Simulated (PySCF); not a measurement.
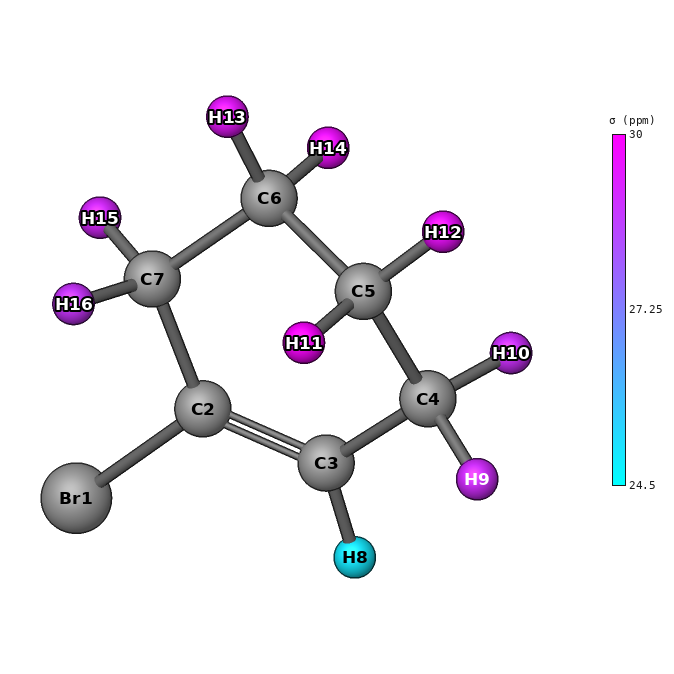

Atoms are coloured by their isotropic NMR shieldings (H only, the others grey). Computed geometry: PBE0-D3(BJ)/def2-SVP optimisation. No frequency run is at hand to confirm it as a minimum. Method: GIAO PBE0/pcSseg-1 NMR shielding, non-relativistic, IEF-PCM acetone (PySCF 2.14.0).

List the isotropic NMR shieldings of the H atoms.

```csv
atom,σ (ppm)
H8,24.98
H9,29.02
H10,28.94
H11,29.91
H12,29.62
H13,29.49
H14,29.68
H15,29.12
H16,28.85
```

The PBE0/pcSseg-1 NMR shielding run behind this (16 atoms in its input) took 74 s of wall time on one thread (processor not recorded).
